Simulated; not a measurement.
**C₂H₅NO₂Si: density, localisation and related maps**

The calculation's input:

```
crystal:
  periodic: [false, false, false]
  atoms:
    - {symbol: C, position_ang: [0.633459, -0.181888, 1.652195]}
    - {symbol: C, position_ang: [-0.882726, -1.478180, -0.953169]}
    - {symbol: N, position_ang: [-2.030701, -1.342169, -1.099221]}
    - {symbol: O, position_ang: [1.326654, -0.485668, 0.455947]}
    - {symbol: O, position_ang: [1.786204, -1.362660, -2.051323]}
    - {symbol: Si, position_ang: [0.959737, -1.635506, -0.660918]}
    - {symbol: H, position_ang: [-0.449235, -0.053932, 1.474214]}
    - {symbol: H, position_ang: [0.776740, -0.972081, 2.409888]}
    - {symbol: H, position_ang: [1.036516, 0.759275, 2.053357]}
    - {symbol: H, position_ang: [1.254492, -3.022460, -0.248661]}
    - {symbol: H, position_ang: [1.704951, -0.494140, -2.464000]}
basis:
  gaussian:
    orbitals: def2-SVPD
hamiltonian:
  xc: {name: PBE0}
output: {forces: true, orbitals: {seedname: orbitals}}
```

Command:

```sh
dft run input.yaml --threads 2 --pin off --max-ram 4350MiB --events-out events.jsonl --progress --plain --runs-dir runs
```

Geometry: r2SCAN-D4/def2-SVP.

Method: isolated molecule in a Gaussian basis; Kohn-Sham density functional theory, functional PBE0.

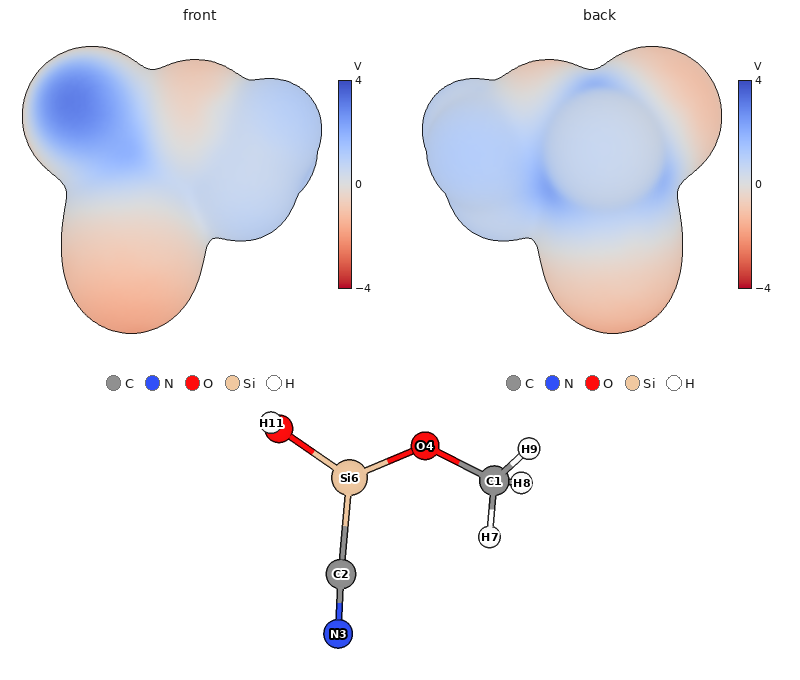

Figure 1. The electrostatic potential painted on the density surface at 0.002 e/bohr³, seen from the front and from behind; red is negative and blue positive. The bare structure is drawn below in the same view.

Where is the surface potential most negative and most positive?

Answer. The most negative region (about −1.7 V, or −39 kcal/mol for a unit charge) lies over N3, the most positive (about +2.9 V, or +67 kcal/mol for a unit charge) over H11. N3 is a likely acceptor of a hydrogen bond.

How polar is the molecule by this calculation?

Answer. Its dipole moment is 2.65 D.

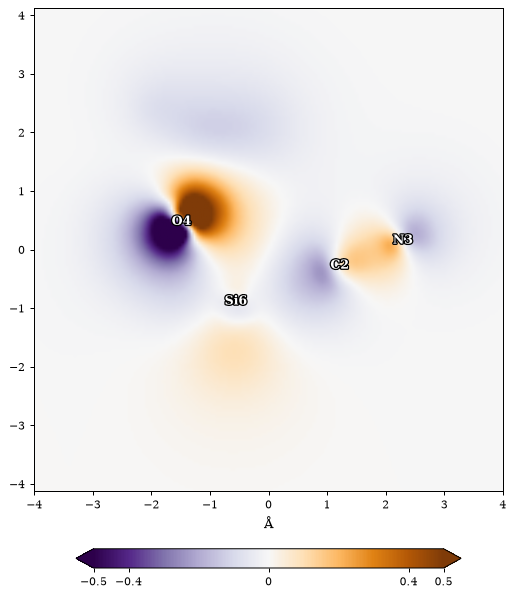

Figure 2. The HOMO on the plane of atoms C2, Si6 and O4 (values in Å⁻³ᐟ²; the overall sign is arbitrary).

Describe this orbital and give its energy.

Answer. Its weight (Hirshfeld) is mainly on O4 (about 50 %), C1 (about 15 %) and H8 (about 10 %). Its energy is −8.99 eV.

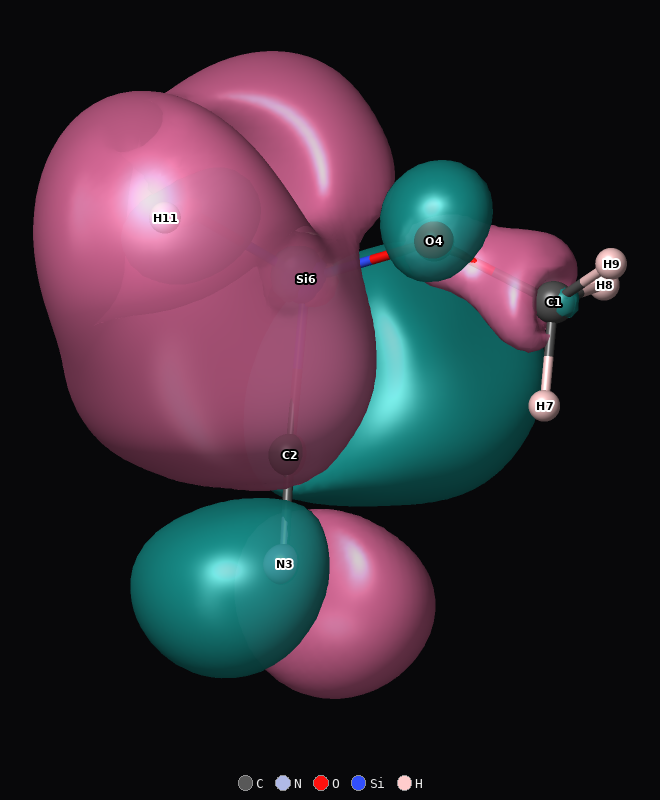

Figure 3. One frontier orbital at ±0.05 Å⁻³ᐟ² (teal and pink are the two phases), seen across its widest extent.

Which orbital is it: HOMO or LUMO?

Answer. The LUMO, at −0.92 eV. Its weight (Hirshfeld) is mainly on Si6 (about 30 %), N3 (about 25 %), C2 (about 25 %), H11 (about 10 %) and O5 (about 5 %).

Timing: the run behind this (11 atoms in its input) needed 10 s (wall time) on 2 threads of AMD EPYC 7R43 (Zen 3). The host was shared with other jobs. The program was a development build.
